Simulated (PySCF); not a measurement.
# C$_{3}$H$_{9}$NSi (charge +2): NMR shielding calculation

- system: C$_{3}$H$_{9}$NSi, charge +2
- method: GIAO OLYP/3-21G NMR shielding, non-relativistic, gas phase (PySCF 2.14.0)

The run did not end well. The geometry comes from this level: GFN2-xTB.

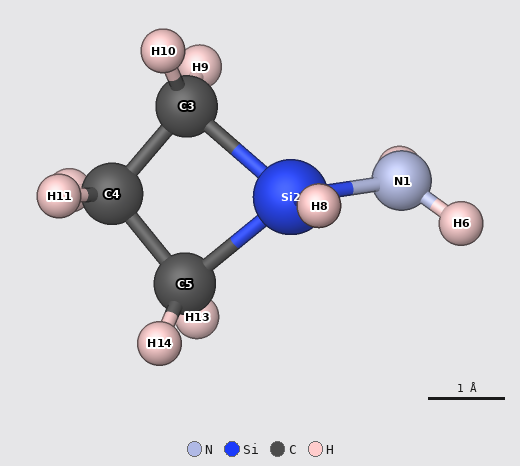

*The input geometry (ball-and-stick view, seen at a tilt; atoms are numbered from 1 in the order of the input).*

### Input
```
{"job": {"kind": "nmr", "xc": "OLYP", "basis": "3-21G", "pop": false, "scf": {"max_cycle": 82}}, "charge": 2, "multiplicity": 1}
N      2.198023    -0.744535    -0.225293
Si     0.696599    -0.440988     0.562186
C     -0.040811     1.284360     0.221028
C     -1.405567     0.662184    -0.135718
C     -1.011809    -0.826757    -0.221381
H      2.670057    -1.617190    -0.059251
H      2.318491    -0.462275    -1.184697
H      0.878397    -0.871275     1.946725
H      0.404112     1.804640    -0.624889
H     -0.085749     1.992825     1.043812
H     -2.127362     0.826706     0.663121
H     -1.832117     1.051833    -1.059659
H     -0.967614    -1.171446    -1.254106
H     -1.695326    -1.488554     0.305954
```

The first line tells a small driver script what to run in PySCF; the rest is the geometry in Å.

Launch command:
```bash
OMP_NUM_THREADS=1 python <driver script> task.json out
```

### The program's output
```
final grid: 104896 points
cycle   1  E = -460.4158699703  dE =  9.763e-01  |g| = 5.544e-01  |ddm| = 3.341e+00
cycle   2  E = -459.3091144173  dE =  1.107e+00  |g| = 1.844e+00  |ddm| = 2.583e+00
cycle   3  E = -460.2837243186  dE = -9.746e-01  |g| = 7.551e-01  |ddm| = 2.216e+00
cycle   4  E = -460.3221465724  dE = -3.842e-02  |g| = 6.658e-01  |ddm| = 1.920e+00
cycle   5  E = -460.3420783069  dE = -1.993e-02  |g| = 7.184e-01  |ddm| = 1.754e+00
cycle   6  E = -460.4749044870  dE = -1.328e-01  |g| = 4.345e-01  |ddm| = 3.875e-01
cycle   7  E = -460.4175149031  dE =  5.739e-02  |g| = 5.816e-01  |ddm| = 3.970e-01
cycle   8  E = -460.4339786941  dE = -1.646e-02  |g| = 5.494e-01  |ddm| = 3.687e-01
cycle   9  E = -460.4349195078  dE = -9.408e-04  |g| = 5.475e-01  |ddm| = 4.248e-02
cycle  10  E = -460.5196267573  dE = -8.471e-02  |g| = 2.779e-01  |ddm| = 6.122e-01
[... 62 cycles left out ...]
cycle  73  E = -460.3558973579  dE = -6.712e-02  |g| = 6.173e-01  |ddm| = 3.350e-01
cycle  74  E = -460.4257305257  dE = -6.983e-02  |g| = 4.992e-01  |ddm| = 3.194e-01
cycle  75  E = -460.4857875408  dE = -6.006e-02  |g| = 3.514e-01  |ddm| = 4.321e-01
cycle  76  E = -460.3625741250  dE =  1.232e-01  |g| = 6.830e-01  |ddm| = 1.582e+00
cycle  77  E = -460.4409509259  dE = -7.838e-02  |g| = 4.822e-01  |ddm| = 1.214e+00
cycle  78  E = -460.5228612768  dE = -8.191e-02  |g| = 2.235e-01  |ddm| = 5.896e-01
cycle  79  E = -460.5361113829  dE = -1.325e-02  |g| = 1.353e-01  |ddm| = 2.234e-01
cycle  80  E = -460.3039638815  dE =  2.321e-01  |g| = 6.621e-01  |ddm| = 1.983e+00
cycle  81  E = -460.2801788558  dE =  2.379e-02  |g| = 7.003e-01  |ddm| = 1.519e-01
cycle  82  E = -460.2889733639  dE = -8.795e-03  |g| = 6.907e-01  |ddm| = 1.296e-01
SCF not converged, last energy = -460.2889733639
```

### What the run reported

```tsv
quantity	value
outcome	not converged
total energy	−460.288973 hartree
HOMO	−18.41 eV
LUMO	−18.17 eV
hardware	1 CPU thread, shared host
wall time	22 s
peak memory	0.4 GiB
```

### What went wrong

Some settings of this run were drawn to be unusual or wrong. The run did not converge. At least one of its steps failed, so the values that rest on that step are not results.

Hardware: one thread of Arm Neoverse V2. The machine was shared with other jobs.
